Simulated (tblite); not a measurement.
**CH₇NSi (charge +1): energy and gradient calculation**

CH₇NSi, charge +1, multiplicity 2, computed with GFN1-xTB, R-SCC (tblite 0.8.0).

The geometry is that of the parent species in another charge or spin state. The geometry comes from this level: PBE0-D4/def2-TZVP.

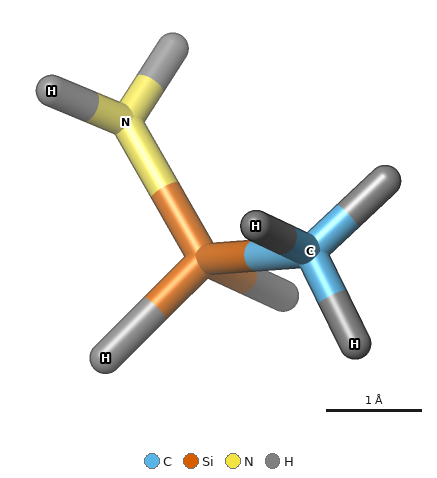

Fig. 1: The input geometry (stick view, seen at a tilt). Bond lengths as drawn: C–H 1.09 Å, C–Si 1.87 Å, H–N 1.01 Å, H–Si 1.49 Å and N–Si 1.72 Å.

Results in brief

- outcome: converged
- total energy: −10.458941 hartree
- basis functions: 31
- largest force: 2.113 eV/Å
- hardware: 1 thread of Intel Xeon @ 2.70GHz, 189 GiB of memory available, shared host
- peak memory: 0.067 GiB

Remarks

The record of the run, not the program, notes: no spin polarisation.

Input (calc.py)
```python
# GFN1-xTB energy and gradient
import json
import numpy as np
from tblite.interface import Calculator

symbols = ["C", "Si", "N", "H", "H", "H", "H", "H", "H", "H"]
numbers = np.array([6, 14, 7, 1, 1, 1, 1, 1, 1, 1])
positions = np.array([  # bohr
    [-2.199641, 0.989650, -1.040294],
    [0.380402, -1.257046, -0.144942],
    [2.793204, -0.039495, 1.662392],
    [-3.631676, 0.030803, -2.182634],
    [-1.461136, 2.571917, -2.143894],
    [-3.132977, 1.759146, 0.634381],
    [1.546741, -2.253309, -2.503698],
    [-0.754379, -3.371649, 1.323753],
    [4.091635, 1.120608, 0.896486],
    [2.525052, 0.352812, 3.504308],
])

calculator = Calculator("GFN1-xTB", numbers, positions, charge=1, uhf=1)
calculator.set("verbosity", 0)
calculator.set("accuracy", 0.1)
wfn = calculator.singlepoint()

print(f"Total energy: {wfn.get('energy'):.8f} Eh")
eps = np.atleast_2d(wfn.get("orbital-energies")) * 27.211386
occ = np.atleast_2d(wfn.get("orbital-occupations"))
filled = occ.sum(axis=0) if eps.shape[0] == 1 else occ[0]
homo = np.nonzero(filled > 0.5)[0].max()
print("  MO   occupation   energy/eV")
for i in range(max(0, homo - 4), min(eps.shape[1], homo + 5)):
    print(f"{i + 1:4d} {filled[i]:10.4f} {eps[0, i]:12.4f}")
mu = wfn.get("dipole") * 2.541746
print(f"dipole: {np.linalg.norm(mu):.4f} D, components " + " ".join(f"{c:.4f}" for c in mu))
q = wfn.get("charges")
g = wfn.get("gradient")
print("atom     charge      dE/dx        dE/dy        dE/dz   (Eh/bohr)")
for i, s in enumerate(symbols):
    print(f"{s:<2}{i + 1:<3} {q[i]:9.4f} {g[i, 0]:12.7f} {g[i, 1]:12.7f} {g[i, 2]:12.7f}")
print(f"gradient norm {np.linalg.norm(g):.6f} Eh/bohr")
out = {k: np.asarray(wfn.get(k)).tolist() for k in ("energy", "gradient", "charges", "dipole", "orbital-energies", "orbital-occupations")}
out.update(symbols=symbols, positions=(positions * 0.529177210903).tolist())
json.dump(out, open("results.json", "w"))
```

Launched with:
```bash
python calc.py
```

Output
```
Total energy: -10.45894122 Eh
  MO   occupation   energy/eV
   6     2.0000     -19.8681
   7     2.0000     -19.2258
   8     2.0000     -18.1010
   9     1.9657     -17.7367
  10     1.0343     -17.5642
  11     0.0000     -10.4940
  12     0.0000      -9.9073
  13     0.0000      -9.5166
  14     0.0000      -8.5967
dipole: 1.8530 D, components 0.4492 1.6419 0.7322
atom     charge      dE/dx        dE/dy        dE/dz   (Eh/bohr)
C 1     -0.0596    0.0164987   -0.0199436    0.0040580
Si2      0.4707   -0.0094170    0.0395587    0.0058429
N 3     -0.3411    0.0195642   -0.0095796    0.0089523
H 4      0.1255   -0.0025390    0.0053452    0.0000329
H 5      0.1132   -0.0022399   -0.0010009    0.0005788
H 6      0.1132   -0.0004315   -0.0000713   -0.0024377
H 7      0.0133    0.0019124   -0.0059734   -0.0064732
H 8      0.0130   -0.0029723   -0.0083389    0.0016742
H 9      0.2758   -0.0116844   -0.0007321   -0.0036262
H 10     0.2759   -0.0086911    0.0007359   -0.0086020
gradient norm 0.058643 Eh/bohr
```

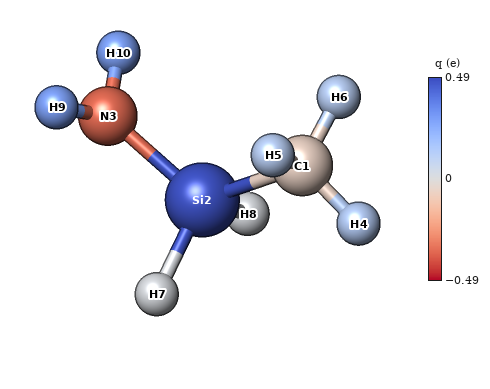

Fig. 2: Mulliken charges, as the colour of each atom (ball-and-stick view, seen at a tilt; atoms are numbered from 1 in the order of the input). By element: C −0.06, Si +0.47, N −0.34 and H +0.01 to +0.28 e.

Run time: the tblite run behind this (10 atoms in its input) took 0.17 s of wall time on one thread of Intel Xeon at 2.7 GHz. The machine was shared, so the time is rough.
